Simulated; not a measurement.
# Cd chain started as a dimerised line: period, moment and channels by functional

How many channels does the Cd chain started as a dimerised line carry, and how sure is the answer?

Program: an electronic-structure code. Level of theory: DFT PBE, plane waves, PAW; relaxation of a chain's period, in the first sound run; inputs show where later runs differ. Results are calculated unless marked as measured.

## Step 1: The structure

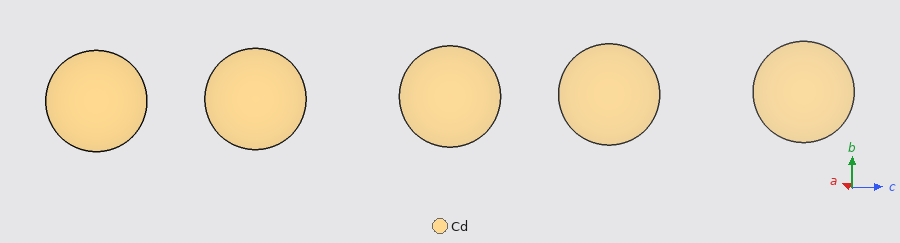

The cell as given, from the side, with the c axis across the page (cadmium orange). 1×1×2 cells are drawn. Some periodic images of atoms are drawn too.

The cell holds 2 atoms: 2 Cd. Cell: a = 7.500 Å, b = 7.500 Å, c = 5.472 Å, α = 90.0°, β = 90.0°, γ = 90.0°. Vacuum lies along a and b. The structure's axis is c.

## Step 2: Relaxing the period, level PBE, cutoff 420 eV

Band widths follow the bond lengths, so the chain is relaxed first. The atoms and the third cell vector are free; the box across stays fixed as vacuum. Moments are seeded so that a magnetic state can form if it lies lower. A Fermi-Dirac smearing is set since the result may be a metal. The pressure printed is a third of the stress's trace over the whole box, vacuum included; only the stress along the axis is relaxed.

Contents of input.yaml:

```yaml
crystal:
  lattice:
    - [7.5, 0.0, 0.0]
    - [0.0, 7.5, 0.0]
    - [0.0, 0.0, 5.472]
  atoms:
    - { symbol: Cd, position: [0.5, 0.5, 0.0], spin: 0.5 }
    - { symbol: Cd, position: [0.5, 0.5, 0.45], spin: 0.5 }
magnetization:
  spin_polarized: true
kpoints:
  mp_grid: { grid: [1, 1, 15] }
scf:
  occupations: { method: fermi_dirac, width: 0.05 }
hamiltonian:
  xc: pbe
relax:
  cell: { fix: [a, b, alpha, beta, gamma] }
  max_steps: 60
```

The run is started by

```console
$ dft run input.yaml --threads 4 --pin off --max-ram 8192MiB --backend cpu --events-out ev --progress --plain --runs-dir out
```

Numbers of over 12 decimals in the logs are rounded to 6 here.

The log of the run:

```text
Engine: dft, aarch64-unknown-linux-gnu
Pseudopotentials: kind: paw
Pseudopotential: Cd, paw, valence charge 20, recommended cutoff 420 eV (normal), Cd.paw
Functional definition: PBE
  parameter kappa = 0.804
  parameter beta = 0.066725
  exchange = pbe_x(kappa = kappa, mu = beta*pi^2/3)
  correlation = pbe_c(beta = beta)
Crystal: 2 atoms, lattice volume = 307.800 Å³
Basis set: ecut = 420 eV, 6059 PW (Γ), exchange–correlation on 108×108×80 points (8 copies of the dense FFT grid, shifted against one another)
Bands: 25, of which v1, the nominal top of the filled ones, is band 20 counted from 1 (19 counted from 0)
Symmetry: 16 space group operations
Space group: P4/mmm (ITA 123), of the structure as read, at distance tolerance 6.8e-5 Å
Magnetic group: BNS 123.339 (UNI 999), of the structure as read, at distance tolerance 6.8e-5 Å
k-points: 8 of 15
Non-local potential: Cd, projectors of the file, l = 0: 3, l = 1: 2, l = 2: 2, l = 3: 1
PAW form: soft (Blöchl's): semilocal exchange-correlation on the pseudo side does not see the compensation charge
PAW one-centre angular grid: Cd, 590 points (default); XC on 64 Gauss nodes
Initial density: superposition of atomic densities (neutral atoms: chi_scale 0, normalization atom)
Starting moments: Σ|m| = 1 μB on 2 of 2 sites
Initial wavefunctions: pseudopotential atomic-orbital guess
Functional: x = pbe(κ = 0.804, μ = 0.219515), c = pbe(β = 0.066725)
iter 1 solved again at ethr=7.86e-4 eV; its pass at ethr=3.10e-3 eV (dr2=3.15e-1 eV) is discarded
SCF iter   1: F=—  HF=-16507.105585 eV  |F-HF|=—  |Δ(HF+E_count)|=         —  Δρ=1.47e-2 (↑1.47e-2 ↓1.10e-2)  dr2=3.22e-1  dr2_m=4.19e-1  M=0.059 μB ∫|m|=0.065 μB  β_m=0.30  ethr=7.86e-4  ⟨swp⟩=1.0  Hψ=2273  notcnv=0
preconditioner: auto → LDOS  [metal: Δε(μ)=0.107 eV  Ē_g=10.163 eV  σ=0.050 eV  W_gap=0.45  n_scr=38 (ndim 8)  ℏωp=10.4 eV  f_vac=0.712  D(μ)=1.41/eV (n_scr^D=4)]
spin=Collinear: LDOS preconditioning applied to the charge; magnetization (m = ρ↑ − ρ↓) channel mixes plain (no charge-response kernel on spin).
SCF iter   2: F=—  HF=-16507.104404 eV  |F-HF|=—  |Δ(HF+E_count)|=   1.18e-3  Δρ=9.65e-3 (↑9.65e-3 ↓8.68e-3)  dr2=1.51e-1  dr2_m=2.14e-1  M=0.052 μB ∫|m|=0.055 μB  β_m=0.30  ethr=7.86e-4  ⟨swp⟩=2.0  Hψ=442  notcnv=0
SCF iter   3: F=—  HF=-16507.103693 eV  |F-HF|=—  |Δ(HF+E_count)|=   7.11e-4  Δρ=6.92e-3 (↑5.72e-3 ↓6.92e-3)  dr2=2.66e-2  dr2_m=1.10e-1  M=0.049 μB ∫|m|=0.050 μB  β_m=0.30  ethr=3.78e-4  ⟨swp⟩=2.2  Hψ=731  notcnv=0
SCF iter   4: F=—  HF=-16507.115774 eV  |F-HF|=—  |Δ(HF+E_count)|=   1.21e-2  Δρ=4.70e-3 (↑4.70e-3 ↓4.27e-3)  dr2=3.95e-3  dr2_m=5.61e-2  M=0.040 μB ∫|m|=0.041 μB  β_m=0.30  ethr=6.65e-5  ⟨swp⟩=2.0  Hψ=708  notcnv=0
SCF iter   5: F=—  HF=-16507.123291 eV  |F-HF|=—  |Δ(HF+E_count)|=   7.52e-3  Δρ=3.29e-3 (↑3.12e-3 ↓3.29e-3)  dr2=1.34e-3  dr2_m=2.87e-2  M=0.033 μB ∫|m|=0.033 μB  β_m=0.30  ethr=9.87e-6  ⟨swp⟩=2.0  Hψ=680  notcnv=0
SCF iter   6: F=—  HF=-16507.126606 eV  |F-HF|=—  |Δ(HF+E_count)|=   3.32e-3  Δρ=2.29e-3 (↑2.28e-3 ↓2.29e-3)  dr2=1.53e-4  dr2_m=1.47e-2  M=0.027 μB ∫|m|=0.027 μB  β_m=0.30  ethr=3.35e-6  ⟨swp⟩=2.1  Hψ=684  notcnv=0
SCF iter   7: F=—  HF=-16507.127929 eV  |F-HF|=—  |Δ(HF+E_count)|=   1.32e-3  Δρ=1.64e-3 (↑1.64e-3 ↓1.63e-3)  dr2=3.30e-5  dr2_m=7.54e-3  M=0.023 μB ∫|m|=0.023 μB  β_m=0.30  ethr=3.83e-7  ⟨swp⟩=2.0  Hψ=623  notcnv=0
Mixer restart at iter 7: flushing history
spin-set hold released at iteration 7 (site moments contracting): the magnetisation degrees of freedom join the quasi-Newton model from the next iteration; the mixer history was flushed
SCF iter   8: F=—  HF=-16507.128499 eV  |F-HF|=—  |Δ(HF+E_count)|=   5.70e-4  Δρ=1.17e-3 (↑1.17e-3 ↓1.17e-3)  dr2=1.95e-5  dr2_m=3.86e-3  M=0.019 μB ∫|m|=0.019 μB  β_m=0.65  ethr=8.25e-8  ⟨swp⟩=2.0  Hψ=593  notcnv=0
SCF iter   9: F=—  HF=-16507.129274 eV  |F-HF|=—  |Δ(HF+E_count)|=   7.74e-4  Δρ=1.89e-5 (↑1.88e-5 ↓1.89e-5)  dr2=6.32e-7  dr2_m=8.80e-7  M=0.007 μB ∫|m|=0.007 μB  β_m=0.82  ethr=4.88e-8  ⟨swp⟩=2.0  Hψ=764  notcnv=0
SCF iter  10: F=—  HF=-16507.129230 eV  |F-HF|=—  |Δ(HF+E_count)|=   4.40e-5  Δρ=1.16e-5 (↑1.16e-5 ↓1.11e-5)  dr2=1.48e-7  dr2_m=3.31e-7  M=0.004 μB ∫|m|=0.005 μB  β_m=0.91  ethr=1.58e-9  ⟨swp⟩=2.6  Hψ=758  notcnv=0
SCF iter  11: F=—  HF=-16507.129233 eV  |F-HF|=—  |Δ(HF+E_count)|=   3.48e-6  Δρ=8.86e-6 (↑6.00e-6 ↓8.86e-6)  dr2=3.14e-7  dr2_m=6.34e-8  M=0.002 μB ∫|m|=0.002 μB  β_m=0.78  ethr=2.50e-10  ⟨swp⟩=4.8  Hψ=1343  notcnv=0
SCF iter  12: F=—  HF=-16507.129233 eV  |F-HF|=—  |Δ(HF+E_count)|=   3.22e-7  Δρ=3.56e-6 (↑3.56e-6 ↓2.75e-6)  dr2=1.08e-8  dr2_m=2.53e-8  M=0.001 μB ∫|m|=0.001 μB  β_m=0.89  ethr=2.50e-10  ⟨swp⟩=2.1  Hψ=1516  notcnv=0
SCF iter  13: F=—  HF=-16507.129234 eV  |F-HF|=—  |Δ(HF+E_count)|=   2.22e-7  Δρ=6.24e-7 (↑6.24e-7 ↓4.92e-7)  dr2=5.46e-10  dr2_m=7.50e-10  M=0.000 μB ∫|m|=0.000 μB  β_m=0.95  ethr=2.69e-11  ⟨swp⟩=4.0  Hψ=1138  notcnv=0
SCF iter  14: F=-16507.129234 eV  HF=-16507.129234 eV  |F-HF|=1.82e-11  |Δ(HF+E_count)|=   8.07e-9  Δρ=1.07e-7 (↑1.07e-7 ↓9.35e-8)  dr2=1.08e-10  dr2_m=1.15e-11  M=0.000 μB ∫|m|=0.000 μB  ethr=1.37e-12  ⟨swp⟩=3.0  Hψ=982  notcnv=0
WARN: the starting moments were not kept: the SCF closed with an absolute magnetisation of 2.9e-5 μB, where they sum to 1 μB in size (2 sites). That is at most 0.1 of that sum. Measured as dr2_m measures the in/out step, that magnetisation stands 2.1e-11 eV from none, at or under the dr2_threshold of 1.0e-7 eV: it is no larger than a step whose dr2_m would equal this threshold. The system may hold no moment; this SCF [...]
SCF 1 converged in 14 iterations: F = -16507.129234 eV  dr2 = 1.08e-10
  greatest PAW one-centre occupation: 1.000 electrons in one spin orbital (limit 2), on the Cd atom at site 1 (counted from 0), in its partial waves of l = 0
relax step   1: F+E_penalty+E_count = -16507.12923353 eV  Δ(F+E_penalty+E_count) = +0.000e0 eV  max|allowed force component| = 2.936e0 eV/Å  Δτ_max = 0.0000 Å  P = +0.933 GPa  Ω = 307.800 Å³  fix = [a, b, alpha, beta, gamma]  reactions: a -0.117, b -0.117 GPa  (14 SCF iters, dr2 threshold 1.00e-7 eV, accepted)
Crystal: 2 atoms, lattice volume = 306.425 Å³
Basis set: ecut = 420 eV, 5995 PW (Γ), exchange–correlation on 108×108×80 points (8 copies of the dense FFT grid, shifted against one another)
Initial density: handed on by an earlier stage of this run
Starting moments: Σ|m| = 1 μB on 2 of 2 sites; this step starts from the density that it was given
Initial wavefunctions: those handed on with the density
[...]
relax step   6: F+E_penalty+E_count = -16507.63603100 eV  Δ(F+E_penalty+E_count) = -1.759e-2 eV  max|allowed force component| = 1.519e-2 eV/Å  Δτ_max = 0.0009 Å  P = +0.009 GPa  Ω = 341.013 Å³  energy of the carried Pulay correction = -1.821e-3 eV  fix = [a, b, alpha, beta, gamma]  reactions: a -0.153, b -0.153 GPa  (7 SCF iters, dr2 threshold 2.00e-7 eV, accepted)
relax step   7: F+E_penalty+E_count = -16507.64935199 eV  Δ(F+E_penalty+E_count) = -1.332e-2 eV  max|allowed force component| = 1.192e-2 eV/Å  Δτ_max = 0.0005 Å  P = -0.122 GPa  Ω = 356.018 Å³  energy of the carried Pulay correction = -2.578e-3 eV  fix = [a, b, alpha, beta, gamma]  reactions: a -0.162, b -0.162 GPa  (7 SCF iters, dr2 threshold 2.00e-7 eV, accepted)
relax step   8: F+E_penalty+E_count = -16507.64964426 eV  Δ(F+E_penalty+E_count) = -2.923e-4 eV  max|allowed force component| = 9.137e-3 eV/Å  Δτ_max = 0.0007 Å  P = -0.106 GPa  Ω = 354.371 Å³  energy of the carried Pulay correction = -2.497e-3 eV  fix = [a, b, alpha, beta, gamma]  reactions: a -0.160, b -0.160 GPa  (6 SCF iters, dr2 threshold 8.88e-9 eV, accepted)
relax step   9: F+E_penalty+E_count = -16507.65813302 eV  Δ(F+E_penalty+E_count) = -8.489e-3 eV  max|allowed force component| = 9.252e-3 eV/Å  Δτ_max = 0.0000 Å  P = -0.058 GPa  Ω = 354.371 Å³  fix = [a, b, alpha, beta, gamma]  reactions: a -0.153, b -0.153 GPa  stress off target by 1.32e-1 GPa on what of the cell is left free  SCF on the basis re-selected at this cell (its energy is not comparable with the rows above)  (7 SCF iters)
relax step  10: F+E_penalty+E_count = -16507.66134011 eV  Δ(F+E_penalty+E_count) = -3.207e-3 eV  max|allowed force component| = 1.930e-3 eV/Å  Δτ_max = 0.0024 Å  P = -0.080 GPa  Ω = 360.105 Å³  energy of the carried Pulay correction = -2.649e-4 eV  fix = [a, b, alpha, beta, gamma]  reactions: a -0.153, b -0.153 GPa  (6 SCF iters, dr2 threshold 4.35e-8 eV, accepted)
relax step  11: F+E_penalty+E_count = -16507.66232645 eV  Δ(F+E_penalty+E_count) = -9.863e-4 eV  max|allowed force component| = 1.121e-2 eV/Å  Δτ_max = 0.0038 Å  P = -0.097 GPa  Ω = 365.679 Å³  energy of the carried Pulay correction = -5.155e-4 eV  fix = [a, b, alpha, beta, gamma]  reactions: a -0.152, b -0.152 GPa  (7 SCF iters, dr2 threshold 1.02e-8 eV, accepted)
relax step  12: F+E_penalty+E_count = -16507.66237727 eV  Δ(F+E_penalty+E_count) = -5.083e-5 eV  max|allowed force component| = 3.482e-4 eV/Å  Δτ_max = 0.0032 Å  P = -0.100 GPa  Ω = 366.492 Å³  energy of the carried Pulay correction = -5.516e-4 eV  fix = [a, b, alpha, beta, gamma]  reactions: a -0.152, b -0.152 GPa  (6 SCF iters, dr2 threshold 7.85e-9 eV, accepted)
iter 1 solved again at ethr=6.09e-7 eV; its pass at ethr=3.10e-3 eV (dr2=2.44e-4 eV) is discarded
SCF iter   1: F=—  HF=-16507.663000 eV  |F-HF|=—  |Δ(HF+E_count)|=         —  Δρ=1.75e-5 (↑1.75e-5 ↓1.75e-5)  dr2=8.00e-7  dr2_m=1.73e-11  M=-0.000 μB ∫|m|=0.000 μB  β_m=0.30  ethr=6.09e-7  ⟨swp⟩=3.1  Hψ=2722  notcnv=0
preconditioner: auto → Resta (q_TF=auto, 1.886 Å⁻¹)  ε∞=1.9  [insulator: Δε(μ)=0.991 eV  Ē_g=9.850 eV  σ=0.050 eV  W_gap=1.00  n_scr=38 (ndim 8)  ℏωp=9.5 eV  f_vac=0.719  D(μ)=0.00/eV (n_scr^D=0)  ε∞_Penn≈1.9  vacuum switching on, ρ_ref=7.0e-3 e/Å³]
spin=Collinear: Resta preconditioning applied to the charge; magnetization (m = ρ↑ − ρ↓) channel mixes plain (no charge-response kernel on spin).
SCF iter   2: F=—  HF=-16507.662870 eV  |F-HF|=—  |Δ(HF+E_count)|=   1.30e-4  Δρ=1.15e-5 (↑1.15e-5 ↓1.15e-5)  dr2=3.24e-7  dr2_m=9.53e-12  M=-0.000 μB ∫|m|=0.000 μB  β_m=0.52  ethr=2.00e-9  ⟨swp⟩=2.8  Hψ=708  notcnv=0
SCF iter   3: F=—  HF=-16507.662875 eV  |F-HF|=—  |Δ(HF+E_count)|=   4.46e-6  Δρ=2.47e-6 (↑2.46e-6 ↓2.47e-6)  dr2=1.33e-8  dr2_m=9.75e-13  M=-0.000 μB ∫|m|=0.000 μB  β_m=0.56  ethr=8.10e-10  ⟨swp⟩=2.0  Hψ=592  notcnv=0
SCF iter   4: F=—  HF=-16507.662875 eV  |F-HF|=—  |Δ(HF+E_count)|=   3.33e-7  Δρ=3.13e-7 (↑3.13e-7 ↓3.12e-7)  dr2=3.96e-10  dr2_m=1.27e-13  M=-0.000 μB ∫|m|=0.000 μB  β_m=0.78  ethr=3.33e-11  ⟨swp⟩=2.0  Hψ=592  notcnv=0
SCF iter   5: F=-16507.662875 eV  HF=-16507.662875 eV  |F-HF|=2.33e-10  |Δ(HF+E_count)|=   7.90e-8  Δρ=4.67e-8 (↑4.67e-8 ↓4.59e-8)  dr2=1.49e-11  dr2_m=1.62e-14  M=-0.000 μB ∫|m|=0.000 μB  ethr=1.00e-12  ⟨swp⟩=3.9  Hψ=1743  notcnv=0
the starting moments were not kept: the SCF closed with an absolute magnetisation of 9.0e-8 μB, where they sum to 1 μB in size (2 sites). That is at most 0.1 of that sum. Measured as dr2_m measures the in/out step, that magnetisation stands 5.0e-16 eV from none, at or under the dr2_threshold of 2.0e-11 eV: it is no larger than a step whose dr2_m would equal this threshold.
SCF 13 converged in 5 iterations: F = -16507.662875 eV  dr2 = 1.49e-11
relax step  13: F+E_penalty+E_count = -16507.66287511 eV  Δ(F+E_penalty+E_count) = -4.978e-4 eV  max|allowed force component| = 3.482e-4 eV/Å  Δτ_max = 0.0000 Å  P = -0.101 GPa  Ω = 366.492 Å³  fix = [a, b, alpha, beta, gamma]  reactions: a -0.152, b -0.152 GPa  stress off target by 3.26e-3 GPa on what of the cell is left free  SCF on the basis re-selected at this cell (its energy is not comparable with the rows above)  (5 SCF iters)
basis re-selected at this cell: Δ(F+E_penalty+E_count) = -4.978e-4 eV, ΔP = -0.001 GPa vs the last step (what re-selecting the basis moved, of the pressure what is left beyond the Pulay correction that the steps carried, after the strain that the cell walked since its last selection, with what the two solves' SCF thresholds leave and, on support functions, any second-order correction that the steps lacked; it is no m [...]
SCF converged after 5 iterations
Magnetization: -0.0000 μB (20.0000 up, 20.0000 down)
Absolute magnetization: 0.0000 μB (∫|ρ↑−ρ↓|, with the PAW one-centre terms)
Spin contamination: 0.0000 ħ² per cell (⟨S²⟩ above its minimum at these occupations)
Per-site moments (μB) at R_I (Å): [(-2.1072280107825232e-10, 1.343701), (-2.1072264091709995e-10, 1.343701)]
Free energy (F): -16507.662875 eV
Harris-Foulkes:  -16507.662875 eV  (|F-HF|=2.33e-10)
Internal energy: -16507.662868 eV  (E = F + TS)
E sigma→0 (E₀):  -16507.662871 eV
Entropy (-TS):   -0.000007 eV (-0.004 meV/atom)
Fermi energy:    -0.993060 eV
--- Per-component energies (eV) ---
  E_band       = -1400.379095
  E_kinetic    = 1010.232183
  E_local      = -12984.114292  (includes V_loc(G=0)·N_el)
  E_nonlocal   = 63.517133
  E_hartree    = 6015.178864
  E_xc         = -351.033760
  E_vxc        = -439.497321  (∫ρ·V_xc dr)
  E_paw        = -8165.982166  (= ΣΔE_a)
  E_vpaw       = -1080.874176  (= ΣTr[D̂ρ^β])
  E_aug_tail   = 0.000027  (compensation charges beyond the density's cutoff)
  E_ewald      = -2095.460856
  E_smearing   = -0.000007  (= −TS)
  E_closure    = -0.000000  (closes the sum)
  Σ components = -16507.662875   (vs F -16507.662875, Δ=0.00e0)
--- Forces (eV/Å), atoms counted from 1 ---
  atom   1  Cd     0.00000000     0.00000000     0.00034819
  atom   2  Cd     0.00000000     0.00000000    -0.00034819
  max |Σ_I F_I| component: 2.52e-28 eV/Å
--- Stress (GPa, compression-positive) ---
       -0.152396       0.000000       0.000000
        0.000000      -0.152396       0.000000
        0.000000       0.000000       0.003261
  P = ⅓ Tr σ = -0.1005 GPa (-1.005 kbar)
--- Relaxed structure (11 steps of the walk, 11 accepted, 2 SCFs on fresh bases) ---
  F+E_penalty+E_count = -16507.66287511 eV   max|allowed force component| = 3.482e-4 eV/Å   (the final SCF, on the basis selected at the relaxed cell)
  cell:  # Å, volume = 366.4922 Å³
    - [7.5, 0.0, 0.0]
    - [0.0, 7.5, 0.0]
    - [0.0, 0.0, 6.515417]
  atoms:
    - { symbol: Cd, position: [0.5, 0.5, -0.025019] }
    - { symbol: Cd, position: [0.5, 0.5, 0.475019] }
```

Elapsed: 22 s, on 4 threads of Arm Neoverse V2, shared host; peak memory 0.64 GiB; 83 s of CPU time.

The steps of the relaxation:

```csv
step,energy less that of the first step (eV),largest force component (eV/Å),pressure (GPa),volume (Å³)
1,0.0000,2.9361,0.93,307.80
2,-0.2904,1.1936,0.60,306.43
3,-0.4447,0.1022,0.17,317.31
4,-0.4747,0.0026,0.02,326.50
5,-0.4892,0.0112,0.03,333.39
6,-0.5068,0.0152,0.01,341.01
7,-0.5201,0.0119,-0.12,356.02
8,-0.5204,0.0091,-0.11,354.37
9*,-0.5289,0.0093,-0.06,354.37
10,-0.5321,0.0019,-0.08,360.11
11,-0.5331,0.0112,-0.10,365.68
12,-0.5331,0.0003,-0.10,366.49
13*,-0.5336,0.0003,-0.10,366.49
```

Relaxation steps marked * repeat the geometry before them on a plane-wave basis chosen anew for their cell, so energy and pressure can jump there.

The run keeps the 16 symmetry operations that it works with, so distortions that break them were not tested.

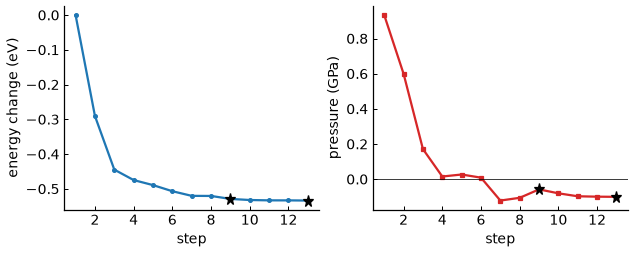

Energy and pressure along the relaxation. Stars mark steps on a basis chosen anew.

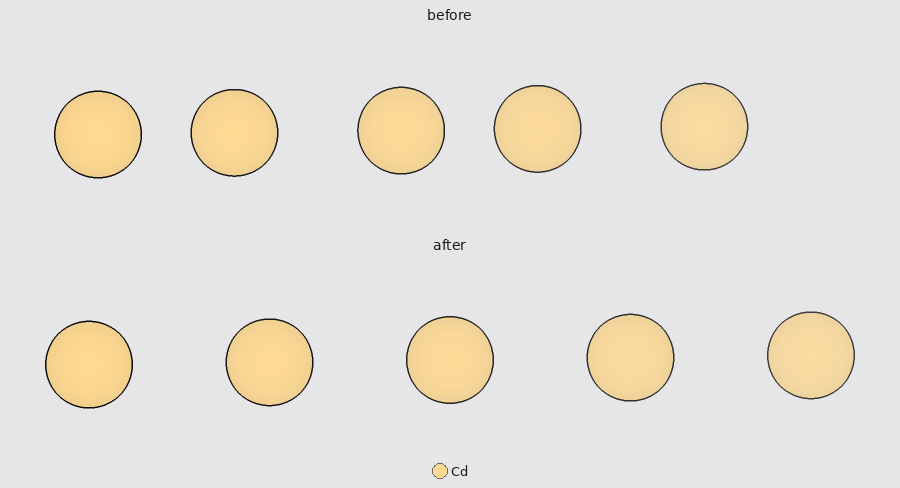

The structure before and after the relaxation, drawn at the same scale.

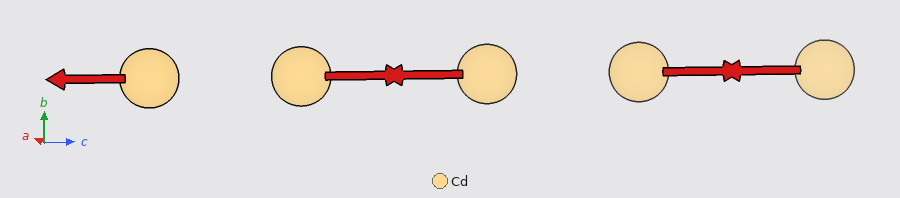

Displacements in the relaxation, exaggerated, measured against the changing cell; the longest in the cell stands for 0.16 Å. 1×1×2 cells are drawn. Some periodic images of atoms are drawn too.

```csv
cell as run,before,after,change
c (Å),5.472,6.515,+19.1 %
```

The atoms that moved most (Å, along periodic axes as changes of fractional coordinates times the final cell, across vacuum about the mean position):

```csv
atom,dx,dy,dz,length
Cd1,0.000,0.000,-0.163,0.163
Cd2,0.000,0.000,0.163,0.163
```

The relaxed structure:

```cif
data_structure
_symmetry_space_group_name_H-M 'P 1'
_symmetry_Int_Tables_number 1
_cell_length_a 7.5000
_cell_length_b 7.5000
_cell_length_c 6.5154
_cell_angle_alpha 90.000
_cell_angle_beta 90.000
_cell_angle_gamma 90.000
_cell_volume 366.49
loop_
_atom_site_label
_atom_site_type_symbol
_atom_site_fract_x
_atom_site_fract_y
_atom_site_fract_z
_atom_site_occupancy
Cd1 Cd 0.50000 0.50000 0.97498 1
Cd2 Cd 0.50000 0.50000 0.47502 1
```

This step gave:

- cell length along the wire: 6.515 Å

The cell's length comes to 6.515 Å with no moment. The two atoms stand evenly on a line, so the true period is half of it. That is +19 % against the start, more than a small adjustment.

The cell grew by 19.1 % in its periodic edges. From the first step to the last the energy fell by 0.534 eV, across changes of basis, and the largest move was 0.16 Å (Cd1 and 1 other atom alike).

(Continued in part 2 of 4.)

[Logs are printed without paths, hosts, clocks, repeated set-up lines and the standing remarks that a program may print on its own settings, such as how far it seeks lower states.]

[Hosts, paths, dates, database ids (printed as entryN), source tags and the programs' standing remarks are cut or masked in the printed files.]
